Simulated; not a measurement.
FGeH$_{3}$N (SMILES [NH2][GeH][F]) (doublet)

The calculation's input:

```
crystal:
  periodic: [false, false, false]
  atoms:
    - { symbol: "N", position_ang: [-0.8263, -0.0159, -0.6384] }
    - { symbol: Ge, position_ang: [0.1678, -0.308, 0.8553] }
    - { symbol: F, position_ang: [1.0714, -1.7704, 0.593] }
    - { symbol: H, position_ang: [-1.84536, -0.21035, -0.34069] }
    - { symbol: H, position_ang: [-0.66995, -0.7711, -1.3443] }
    - { symbol: H, position_ang: [1.135, 0.9022, 1.0881] }
magnetization:
  spin_polarized: true
  initial_magnetization: 1
basis:
  gaussian: { orbitals: def2-SVP }
hamiltonian:
  xc: r2scan
relax:
  f_tol: 0.015
  max_steps: 40
output:
  orbitals: {}
```

Launched as:

```sh
dft run input.yaml --threads 2 --pin off --max-ram 3072MiB --backend cpu --events-out ev --progress --plain --runs-dir out
```

The fields are those of the run's last geometry, not of the input's.

The calculation used an electronic-structure code, UKS r2SCAN/def2-SVP.

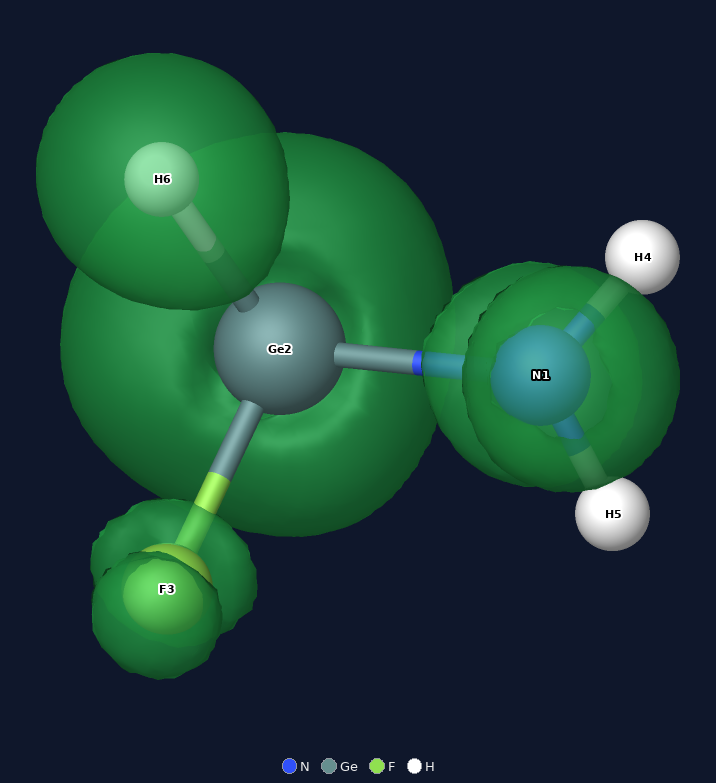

Figure 1. Isosurfaces of the spin density at +0.02 (green) and −0.02 e/Å³ (red), seen across its widest extent.

**Which atoms carry the spin?**

The unpaired spin (1 electron) lies mostly on Ge2 (about 0.6), N1 (about 0.2) and H6 (about 0.1), in electrons by Hirshfeld's partition.

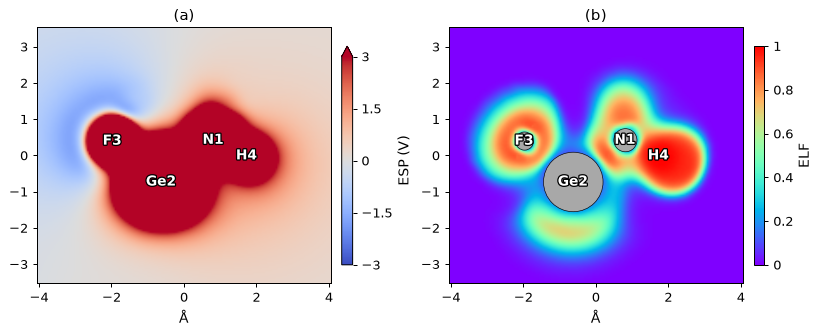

Figure 2. (a) electrostatic potential; (b) electron localisation function on the plane of atoms N1, Ge2 and F3. Grey discs cover the atomic cores in the ELF map.

**What do the fields say about this system?**

The section cuts through N, Ge, F and H sites.
Ge–F (1.75 Å): the ELF peaks at about 0.80 in the valence shell of F, 0.5 Å from its nucleus, and is about 0.20 at the midpoint.
Ge–N (1.84 Å): the ELF peaks at about 0.90 in the valence shell of N, 0.6 Å from its nucleus, and is about 0.45 at the midpoint.
N–H (1.02 Å): the ELF climbs to about 1 towards the hydrogen, as it does in any bond to H (a covalent bond by its length).
The ELF also peaks beside F3, away from the bonds: non-bonding electrons, paired or unpaired.
In this plane, outside the dense part of the molecule, the potential is most negative (−1.7 V) near F3.

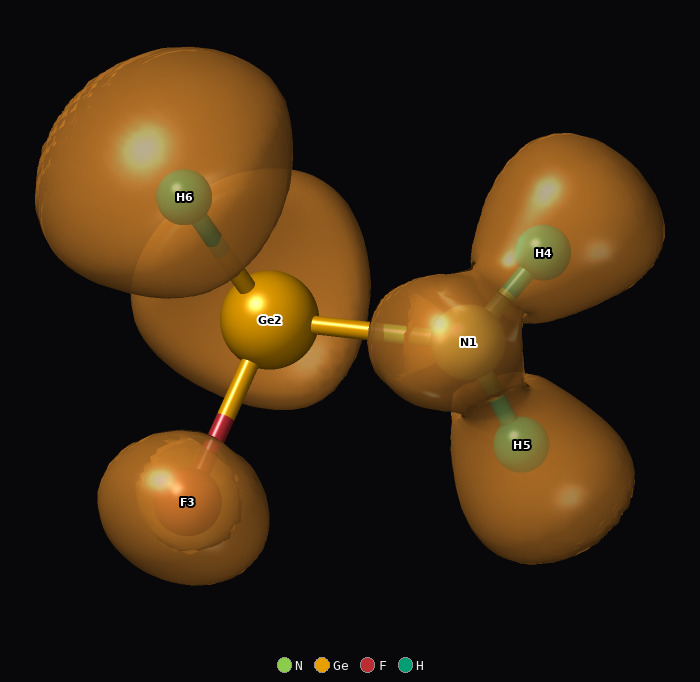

Figure 3. Isosurface of the electron localisation function at 0.8 (orange), seen across its widest extent. Core shells and regions of very low density are left out.

**Where are the electrons localised?**

The surface consists of one region around a hydrogen nucleus, one lobe on Ge, pointing away from the bonds (non-bonding electrons), one region wrapped around F (its valence shell) and one joined region spread over several atoms (H, N), in which their bonds and any lone pairs are merged.

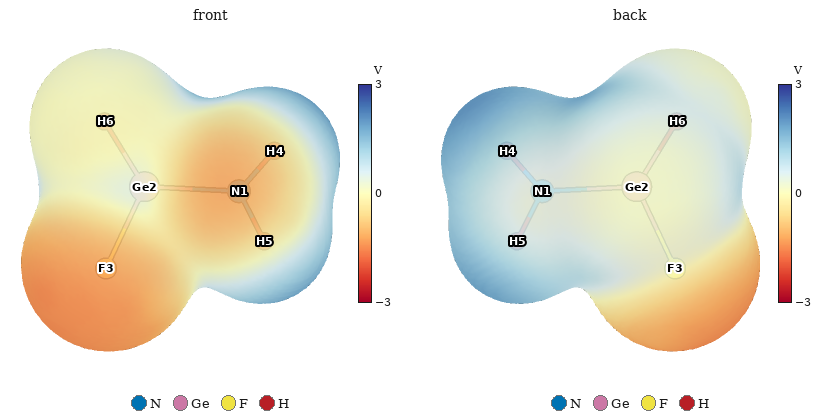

Figure 4. The molecular electrostatic potential painted on the density surface at 0.002 e/bohr³, seen from the front and from behind; the colour scale runs from red (negative) to blue (positive).

**Describe the electrostatic potential map.**

The most negative region (about −1.5 V) lies over F3, the most positive (about +2.0 V) over H4.

Cost: the r2SCAN/def2-SVP relaxation behind this (6 atoms in its input) took 31 s of wall time on 2 threads of Intel Xeon at 2.8 GHz (Skylake/Cascade Lake), with a peak memory of 0.21 GiB. The host was shared, and the program was a development build.
